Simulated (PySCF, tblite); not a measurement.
**CH₉BO₄Si₃: geometry, infrared bands and NMR shifts**

What infrared bands and NMR shifts should CH₉BO₄Si₃ (`OB(O)[C@@H]1[SiH2]O[Si@@H]1O[SiH3]`) show?

Programs: tblite 0.8.0 and PySCF 2.14.0, with density-fitted response routines of our own. Each step states its level of theory. These are calculated values for one molecule in the gas phase, unless marked as measured. Atoms count from 0, in the outputs and in this text.

## Step 1: Starting geometry

18 atoms, charge 0, multiplicity 1; geometry from: force field or distance geometry start.

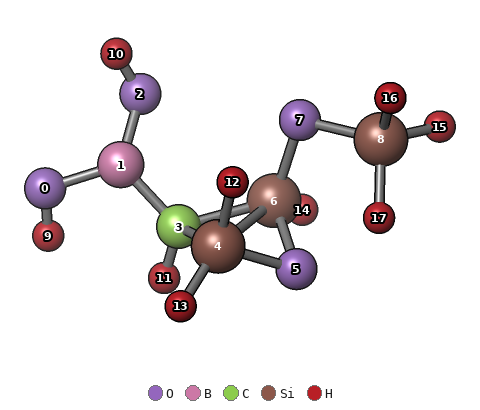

As it starts; oxygen purple, boron pink, carbon green, silicon brown, hydrogen red, atoms numbered.

## Step 2: Optimising the geometry with GFN2-xTB

What the job is given:

```
{"job": {"kind": "relax", "xc": "GFN2-xTB", "basis": "xTB"}, "charge": 0, "multiplicity": 1}
O      3.500100     0.503300    -0.547700
B      2.068100     0.722000    -0.230000
O      1.736700     1.957500     0.458300
C      1.232900    -0.573700     0.048100
Si    -0.000500    -1.046600    -1.267300
O     -0.969800    -1.687700     0.002200
Si    -0.366300    -0.373100     0.955200
O     -1.281600     1.026600     0.545100
Si    -2.896700     0.441900     0.328900
H      3.747000    -0.369800    -0.132200
H      1.864800     2.761100    -0.096900
H      1.801800    -1.473000     0.376200
H     -0.716600     0.082400    -1.872200
H      0.556300    -2.036100    -2.195200
H     -0.326800    -0.622100     2.397500
H     -3.574100     0.507500     1.646900
H     -3.618800     1.172200    -0.714500
H     -2.765300    -0.986200    -0.043200
```

Launch:

```sh
> OMP_NUM_THREADS=1 python probes_run.py task.json out
```

One launch serves the whole session: the jobs run in the order shown.

Standard output:

```text
step      E/eV     max force
  0    -804.98402    3.535
  1    -805.65635    2.409
  2    -806.13686    1.571
  3    -806.29546    1.212
  4    -806.54654    1.194
  5    -806.64250    1.334
  6    -806.87744    1.088
  7    -806.97137    0.798
  8    -807.05910    0.794
  9    -807.14207    0.762
 10    -807.20579    0.642
 11    -807.26101    0.570
 12    -807.29472    0.568
 13    -807.33029    0.472
 14    -807.36365    0.466
 15    -807.39667    0.485
 16    -807.42288    0.450
 17    -807.45097    0.378
 18    -807.47587    0.519
 19    -807.49405    0.466
 20    -807.51053    0.340
 21    -807.52629    0.329
 22    -807.54134    0.346
 23    -807.55427    0.255
 24    -807.56385    0.222
 25    -807.57347    0.275
 26    -807.58433    0.244
 27    -807.59493    0.202
 28    -807.60409    0.205
 29    -807.61290    0.219
 30    -807.62304    0.307
 31    -807.63421    0.267
 32    -807.64499    0.216
 33    -807.65412    0.234
 34    -807.66168    0.212
 35    -807.66827    0.186
 36    -807.67337    0.188
 37    -807.67817    0.178
 38    -807.68398    0.175
 39    -807.69090    0.221
 40    -807.69760    0.218
 41    -807.70328    0.183
 42    -807.70730    0.173
 43    -807.71100    0.165
 44    -807.71504    0.160
 45    -807.71944    0.178
 46    -807.72359    0.148
 47    -807.72783    0.161
 48    -807.73222    0.166
 49    -807.73700    0.193
 50    -807.74307    0.227
 51    -807.75151    0.247
 52    -807.76161    0.271
 53    -807.77139    0.224
 54    -807.77853    0.300
 55    -807.78615    0.272
 56    -807.79336    0.203
 57    -807.80728    0.233
 58    -807.81385    0.286
 59    -807.82243    0.296
 60    -807.82857    0.293
 61    -807.83227    0.246
 62    -807.83707    0.167
 63    -807.84147    0.153
 64    -807.84538    0.158
 65    -807.84978    0.180
 66    -807.85306    0.143
 67    -807.85528    0.114
 68    -807.85765    0.152
 69    -807.86066    0.153
 70    -807.86294    0.077
 71    -807.86409    0.066
 72    -807.86479    0.078
 73    -807.86582    0.118
 74    -807.86766    0.156
 75    -807.87049    0.158
 76    -807.87364    0.149
 77    -807.87577    0.114
 78    -807.87675    0.076
 79    -807.87738    0.071
 80    -807.87824    0.087
 81    -807.87968    0.111
 82    -807.88124    0.101
 83    -807.88247    0.064
 84    -807.88319    0.070
 85    -807.88366    0.049
 86    -807.88405    0.047
 87    -807.88445    0.057
 88    -807.88491    0.071
 89    -807.88552    0.058
 90    -807.88600    0.046
 91    -807.88644    0.046
 92    -807.88679    0.049
 93    -807.88727    0.071
 94    -807.88801    0.074
 95    -807.88894    0.066
 96    -807.88973    0.059
 97    -807.89029    0.063
 98    -807.89076    0.070
 99    -807.89131    0.056
100    -807.89187    0.045
101    -807.89232    0.050
102    -807.89273    0.058
103    -807.89326    0.069
104    -807.89398    0.079
105    -807.89470    0.061
106    -807.89520    0.042
107    -807.89554    0.044
108    -807.89585    0.051
109    -807.89622    0.056
110    -807.89680    0.062
111    -807.89751    0.074
112    -807.89837    0.092
113    -807.89927    0.090
114    -807.89993    0.050
115    -807.90027    0.052
116    -807.90057    0.049
117    -807.90106    0.068
118    -807.90198    0.101
119    -807.90351    0.103
120    -807.90492    0.082
121    -807.90563    0.063
122    -807.90617    0.053
123    -807.90657    0.049
124    -807.90731    0.057
125    -807.90802    0.070
126    -807.90893    0.080
127    -807.90982    0.076
128    -807.91078    0.082
129    -807.91170    0.086
130    -807.91265    0.065
131    -807.91367    0.075
132    -807.91498    0.077
133    -807.91622    0.124
134    -807.91757    0.081
135    -807.91842    0.049
136    -807.91906    0.040
137    -807.91935    0.048
138    -807.91964    0.041
139    -807.91989    0.041
140    -807.92023    0.050
141    -807.92069    0.067
142    -807.92127    0.088
143    -807.92191    0.092
144    -807.92262    0.053
145    -807.92341    0.067
146    -807.92417    0.078
147    -807.92502    0.076
148    -807.92567    0.140
149    -807.92722    0.127
150    -807.92894    0.110
151    -807.93060    0.301
152    -807.93223    0.196
153    -807.93472    0.064
154    -807.93578    0.112
155    -807.93707    0.131
156    -807.94101    0.106
157    -807.94340    0.181
158    -807.94213    0.397
159    -807.94594    0.295
160    -807.94754    0.166
161    -807.94918    0.112
162    -807.95038    0.227
163    -807.95285    0.131
164    -807.95554    0.069
165    -807.95707    0.064
166    -807.95782    0.067
167    -807.95835    0.058
168    -807.95869    0.051
169    -807.95902    0.063
170    -807.95938    0.051
171    -807.95993    0.066
172    -807.96053    0.056
173    -807.96125    0.052
174    -807.96197    0.046
175    -807.96254    0.049
176    -807.96288    0.068
177    -807.96330    0.047
178    -807.96353    0.038
179    -807.96370    0.024
180    -807.96380    0.022
181    -807.96388    0.022
182    -807.96394    0.018
183    -807.96400    0.017
184    -807.96406    0.020
185    -807.96413    0.021
186    -807.96420    0.019
187    -807.96427    0.014
188    -807.96433    0.015
189    -807.96439    0.021
190    -807.96447    0.022
191    -807.96455    0.020
192    -807.96465    0.020
193    -807.96473    0.019
194    -807.96480    0.019
195    -807.96487    0.018
196    -807.96495    0.019
197    -807.96505    0.021
198    -807.96516    0.021
199    -807.96525    0.016
200    -807.96533    0.014
201    -807.96537    0.008
```

Step by step: (not every step is listed)

| step | energy from step 0 (eV) | largest force (eV/Å) |
| --- | --- | --- |
| 0 | 0.0000 | 3.5349 |
| 1 | -0.6723 | 2.4086 |
| 2 | -1.1528 | 1.5715 |
| 3 | -1.3114 | 1.2117 |
| 4 | -1.5625 | 1.1942 |
| 5 | -1.6585 | 1.3340 |
| 6 | -1.8934 | 1.0875 |
| 7 | -1.9873 | 0.7984 |
| 8 | -2.0751 | 0.7938 |
| 26 | -2.6003 | 0.2440 |
| 44 | -2.7310 | 0.1605 |
| 62 | -2.8531 | 0.1675 |
| 80 | -2.8942 | 0.0875 |
| 98 | -2.9067 | 0.0695 |
| 116 | -2.9166 | 0.0489 |
| 134 | -2.9335 | 0.0807 |
| 152 | -2.9482 | 0.1960 |
| 170 | -2.9754 | 0.0510 |
| 188 | -2.9803 | 0.0148 |
| 196 | -2.9809 | 0.0194 |
| 197 | -2.9810 | 0.0213 |
| 198 | -2.9811 | 0.0208 |
| 199 | -2.9812 | 0.0164 |
| 200 | -2.9813 | 0.0136 |
| 201 | -2.9814 | 0.0083 |

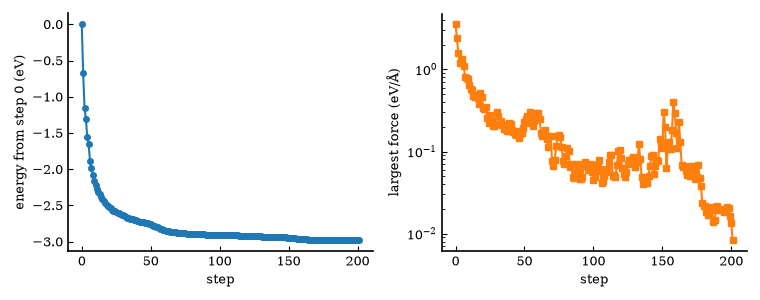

Energy and largest force along the relaxation.

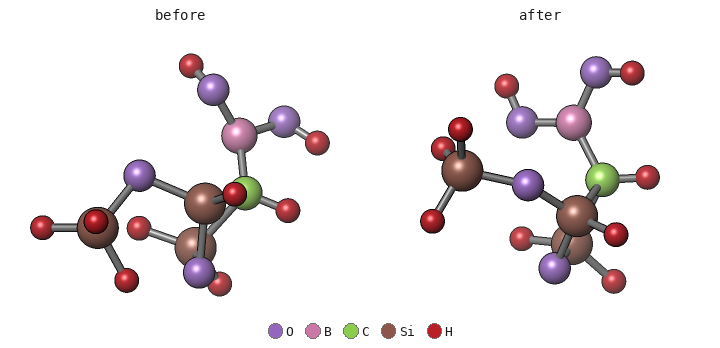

Before and after, at one scale.

Close pairs (by a distance rule), those that changed most:

| bond | before (Å) | after (Å) | change (Å) |
| --- | --- | --- | --- |
| Si4–Si6 | 2.351 | 2.530 | +0.180 |
| O0–B1 | 1.483 | 1.368 | -0.115 |
| Si6–O7 | 1.722 | 1.609 | -0.113 |
| O7–Si8 | 1.731 | 1.627 | -0.104 |
| B1–O2 | 1.453 | 1.356 | -0.097 |
| O5–Si6 | 1.732 | 1.653 | -0.080 |
| C3–Si6 | 1.849 | 1.919 | +0.070 |
| C3–Si4 | 1.864 | 1.914 | +0.050 |

The final coordinates are the input of the step that follows.

## Step 3: Infrared spectrum with GFN2-xTB

What the job is given:

```
{"job": {"kind": "ir", "xc": "GFN2-xTB", "basis": "xTB"}, "charge": 0, "multiplicity": 1}
O      2.265773     1.565150     0.641067
B      1.475042     0.830033    -0.199485
O      0.791766     1.513652    -1.149909
C      1.279587    -0.722449    -0.106549
Si     0.448900    -1.613295    -1.583377
O     -0.848223    -1.979059    -0.592469
Si    -0.334248    -1.240420     0.793790
O     -1.292695    -0.030056     1.246027
Si    -2.374320     1.091035     0.774902
H      2.730943     1.077008     1.316951
H      0.927223     2.461761    -1.114441
H      2.155490    -1.232863     0.291529
H     -0.036441    -0.828810    -2.703404
H      1.093255    -2.876421    -1.931934
H     -0.297404    -2.169298     1.907337
H     -2.490707     1.903875     1.986037
H     -1.879409     1.853646    -0.366784
H     -3.623292     0.402829     0.449880
```

Standard output:

```text
mode    cm-1     km/mol
  1     -38.7      0.04
  2      25.4      1.25
  3      43.0      0.25
  4      74.6      1.30
  5      84.0      1.47
  6     102.4      2.94
  7     145.1      7.81
  8     203.1      5.95
  9     272.7     25.08
 10     307.2      6.37
 11     391.1     29.50
 12     406.3      0.50
 13     480.0      7.62
 14     511.3     10.16
 15     519.3     21.02
 16     531.3     72.00
 17     567.4     55.27
 18     575.3     42.05
 19     589.1     15.81
 20     612.4    215.68
 21     618.9    102.02
 22     631.3     29.20
 23     667.3     47.95
 24     699.7     16.53
 25     751.8    339.68
 26     756.3    127.07
 27     762.8    269.48
 28     773.5    655.13
 29     781.6    230.73
 30     815.1    257.92
 31     850.4    323.08
 32     888.3     18.13
 33     950.9    113.38
 34     960.1    154.46
 35     999.2     66.48
 36    1087.8    590.91
 37    1089.6     59.89
 38    1246.8    624.31
 39    1274.2    348.65
 40    2250.5    382.33
 41    2257.5    295.46
 42    2278.7    374.39
 43    2288.6    128.19
 44    2358.3     45.77
 45    2363.7    606.00
 46    2964.9     54.49
 47    3607.6     13.27
 48    3666.6     11.81
```

The strongest bands and the atoms that carry them (share of the mass-weighted mode):

| cm⁻¹ | km/mol | atoms |
| --- | --- | --- |
| 752 | 339.7 | H12 24 %, H13 17 %, H15 11 % |
| 774 | 655.1 | O5 43 %, Si4 16 % |
| 1088 | 590.9 | O7 72 %, Si6 15 % |
| 1247 | 624.3 | B1 58 %, C3 15 %, O0 11 % |
| 1274 | 348.6 | B1 67 %, O2 15 % |
| 2250 | 382.3 | H15 48 %, H17 47 % |
| 2279 | 374.4 | H13 94 % |
| 2364 | 606.0 | H12 62 %, H14 35 % |

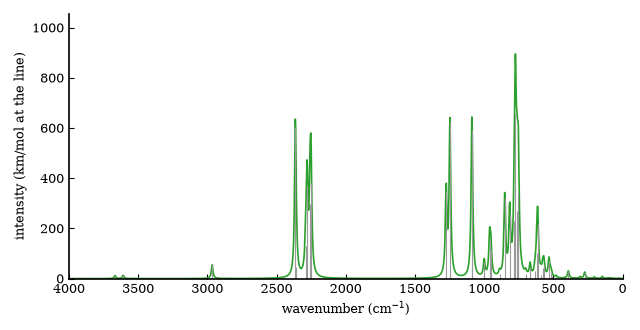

The infrared spectrum from these modes, unscaled. Lines are broadened to a width of 14 cm⁻¹ (Lorentzian).

## Step 4: Nuclear shieldings: PBE0/pcSseg-1

Settings changed since step 3:

```diff
@@ -1,2 +1,2 @@
-{"job": {"kind": "ir", "xc": "GFN2-xTB", "basis": "xTB"}, "charge": 0, "multiplicity": 1}
+{"job": {"kind": "nmr", "xc": "PBE0", "basis": "pcSseg-1"}, "charge": 0, "multiplicity": 1}
 O      2.265773     1.565150     0.641067
```

Level: GIAO PBE0/pcSseg-1 NMR shielding, non-relativistic, gas phase.

Standard output:

```text
coarse grid: 16968 points
cycle   1  E = -1236.7749896063  dE =  1.407e+00  |g| = 1.344e+00  |ddm| = 3.993e+00
cycle   2  E = -1236.3276002862  dE =  4.474e-01  |g| = 2.049e+00  |ddm| = 2.712e+00
cycle   3  E = -1237.0894708880  dE = -7.619e-01  |g| = 1.914e-01  |ddm| = 1.926e+00
cycle   4  E = -1237.0959627052  dE = -6.492e-03  |g| = 7.968e-02  |ddm| = 2.187e-01
cycle   5  E = -1237.0972513663  dE = -1.289e-03  |g| = 1.457e-02  |ddm| = 6.835e-02
cycle   6  E = -1237.0972827292  dE = -3.136e-05  |g| = 6.642e-03  |ddm| = 1.609e-02
cycle   7  E = -1237.0972906397  dE = -7.910e-06  |g| = 1.145e-03  |ddm| = 5.824e-03
final grid: 151376 points
cycle   8  E = -1237.1860589157  dE = -2.214e-05  |g| = 1.231e-02  |ddm| = 1.983e-02
cycle   9  E = -1237.1860168243  dE =  4.209e-05  |g| = 1.944e-02  |ddm| = 2.170e-02
cycle  10  E = -1237.1860856113  dE = -6.879e-05  |g| = 7.013e-04  |ddm| = 1.390e-02
cycle  11  E = -1237.1860856886  dE = -7.723e-08  |g| = 3.251e-04  |ddm| = 8.514e-04
cycle  12  E = -1237.1860857061  dE = -1.757e-08  |g| = 7.314e-05  |ddm| = 2.714e-04
cycle  13  E = -1237.1860857070  dE = -9.022e-10  |g| = 2.482e-05  |ddm| = 8.556e-05
converged SCF energy = -1237.1860857070

GIAO shielding tensors (ppm)
atom      isotropic    diamagn.    paramagn.     s11        s22        s33       span
  0 O      205.419     387.395    -181.976    101.111    249.848    265.299    164.187
  1 B       71.706     193.954    -122.248     52.136     70.134     92.848     40.712
  2 O      212.295     390.830    -178.535    115.340    249.046    272.497    157.156
  3 C      163.954     270.919    -106.964    126.243    176.643    188.977     62.733
  4 Si     352.594     881.465    -528.871    318.668    341.016    398.098     79.430
  5 O      212.529     399.976    -187.447    103.821    252.740    281.024    177.203
  6 Si     374.096     882.654    -508.558    365.855    375.207    381.226     15.371
  7 O      269.039     401.435    -132.396    218.222    274.498    314.397     96.176
  8 Si     389.453     880.170    -490.717    350.012    359.826    458.521    108.509
  9 H       27.989      32.990      -5.001     22.081     25.025     36.861     14.780
 10 H       27.675      31.675      -4.000     22.403     22.913     37.709     15.307
 11 H       30.575      34.304      -3.729     26.681     29.837     35.207      8.525
 12 H       26.010      30.590      -4.581     23.214     24.159     30.655      7.441
 13 H       26.239      29.308      -3.069     23.203     23.820     31.693      8.490
 14 H       26.502      29.864      -3.361     22.388     24.051     33.068     10.680
 15 H       26.636      29.137      -2.501     23.168     24.657     32.083      8.915
 16 H       26.267      31.326      -5.059     21.818     27.485     29.497      7.679
 17 H       26.454      29.029      -2.574     22.965     24.559     31.838      8.874
```

Wall time 38 s (1 thread of Arm Neoverse V2, shared host); peak memory 1.1 GiB.

Shifts follow as δ = σ(reference) − σ, with reference shieldings (ppm) from runs at the same level and on the same kind of geometry: 1H TMS 31.72, 13C TMS 186.9, 29Si TMS 349.2, 17O H2O 336.1, 11B BF3·OEt2 100.1. The references are single molecules in the gas phase, so shifts against H2O, NH3, PH3, H3PO4 or CFCl3 are not on the usual liquid scales and can be off by tens of ppm. Atoms listed in one row are averaged.

| atoms | environment | σ (ppm) | δ (ppm) | δ scaled to CDCl3 |
| --- | --- | --- | --- | --- |
| C3 | sp3 CH bonded to B and 2 Si | 164.0 | 23.0 | 20.5 |
| H12 |  | 26.01 | 5.71 | – |
| H13 |  | 26.24 | 5.48 | – |
| H15, H16, H17 | hydrogen on a silicon bonded to O | 26.45 | 5.26 | – |
| H14 |  | 26.50 | 5.21 | – |
| H9, H10 | hydrogen on an oxygen bonded to B | 27.83 | 3.89 | – |
| H11 | hydrogen on an sp3 CH bonded to B and 2 Si | 30.57 | 1.14 | 1.18 |
| O0, O2 | oxygen bonded to B, H | 208.9 | 127.2 | – |
| O5 | oxygen bonded to 2 Si, in a 4-membered ring | 212.5 | 123.6 | – |
| O7 | oxygen bonded to 2 Si | 269.0 | 67.0 | – |
| B1 | boron bonded to C, 2 O | 71.7 | 28.4 | – |
| Si4 |  | 352.6 | -3.4 | – |
| Si6 |  | 374.1 | -24.9 | – |
| Si8 | silicon bonded to O, 3 H | 389.5 | -40.3 | – |

The scaled column applies a straight-line fit of computed shieldings to shifts measured in CDCl3 (root-mean-square error 0.16 ppm for H, 1.9 ppm for C).

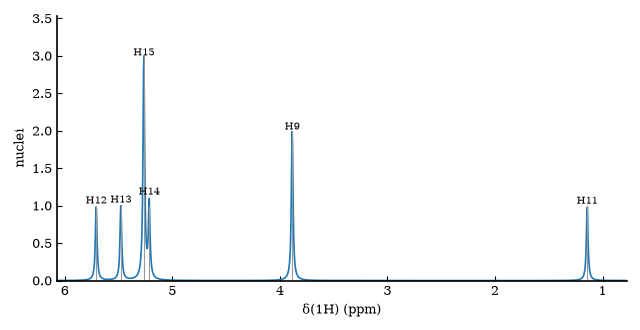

1H lines at the computed shifts, without couplings. Lines are broadened to a width of 0.02 ppm (Lorentzian).

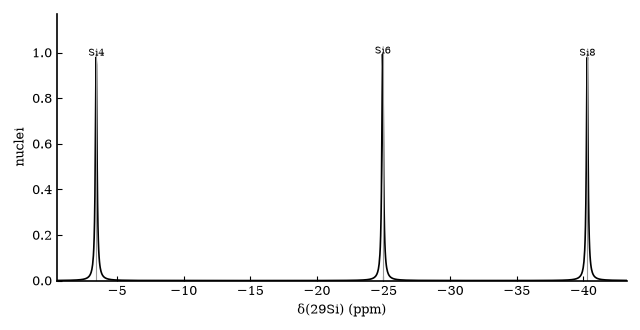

29Si lines at the computed shifts, without couplings. Lines are broadened to a width of 0.15 ppm (Lorentzian).

Charges from the same density, by scheme (e):

| atoms | Mulliken | IAO | Hirshfeld | ESP fit |
| --- | --- | --- | --- | --- |
| O0, O2 | -0.42 | -0.56 | -0.26 | -0.72 |
| B1 | 0.62 | 0.49 | 0.23 | 0.78 |
| C3 | -1.07 | -0.87 | -0.29 | -0.84 |
| Si4 | 0.84 | 1.01 | 0.41 | 0.75 |
| O5 | -0.71 | -0.91 | -0.34 | -0.57 |
| Si6 | 1.16 | 1.33 | 0.47 | 0.84 |
| O7 | -0.73 | -0.88 | -0.30 | -0.47 |
| Si8 | 0.71 | 0.88 | 0.39 | 0.58 |

ESP fit charges:

O0 -0.75; B1 0.78; O2 -0.69; C3 -0.84; Si4 0.75; O5 -0.57; Si6 0.84; O7 -0.47; Si8 0.58; H9 0.45; H10 0.45; H11 0.18; H12 -0.10; H13 -0.14; H14 -0.13; H15 -0.13; H16 -0.10; H17 -0.10

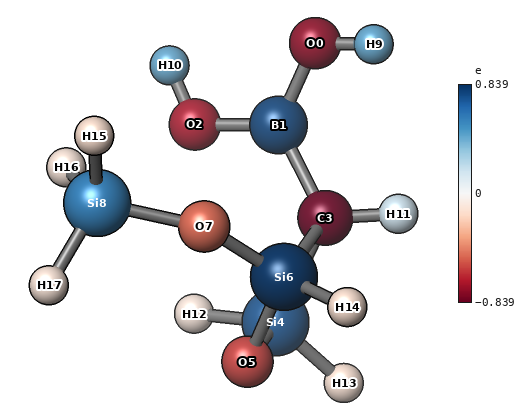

ESP fit charges, as colours on the atoms.

Mayer bond orders: O0–B1 1.23, B1–O2 1.19, B1–C3 0.93, C3–Si4 0.90, Si4–O5 0.93, O5–Si6 0.95, Si6–O7 0.98, O7–Si8 0.88, Si6–C3 0.81.

Ring of atoms C3, Si4, O5, Si6: NICS(0) -4.4, NICS(1) -1.9, NICS(1)zz 0.4 ppm (means of both faces).

## Step 5: What came out

```
                                                               quantity                                   value
                              strongest single infrared mode (GFN2-xTB)                    774 cm⁻¹, 655 km/mol
                                           zero-point energy (GFN2-xTB)                           67.3 kcal/mol
                                 13C shifts against TMS (PBE0/pcSseg-1)                                23.0 ppm
 1H shifts against TMS (PBE0/pcSseg-1, means over atoms taken as alike)  5.71, 5.48, 5.26, 5.21, 3.89, 1.14 ppm
17O shifts against H2O (PBE0/pcSseg-1, means over atoms taken as alike)                  127.2, 123.6, 67.0 ppm
                            11B shifts against BF3·OEt2 (PBE0/pcSseg-1)                                28.4 ppm
                                29Si shifts against TMS (PBE0/pcSseg-1)                  -3.4, -24.9, -40.3 ppm
```

Over 201 steps the energy fell by 2.981 eV; of the close pairs, Si4–Si6 changed most, 2.351 to 2.530 Å. The lowest mode is imaginary (39i cm⁻¹), so the xTB geometry is not a minimum. The strongest single mode, at 774 cm⁻¹, is spread over many atoms; the largest shares are those of O5, Si4. Unscaled tight-binding wavenumbers are off by several per cent, some by more. Its intensities can rank the bands wrongly. At PBE0/pcSseg-1: The widest tensor belongs to O5: span 177 ppm, with a paramagnetic part of -187 ppm.
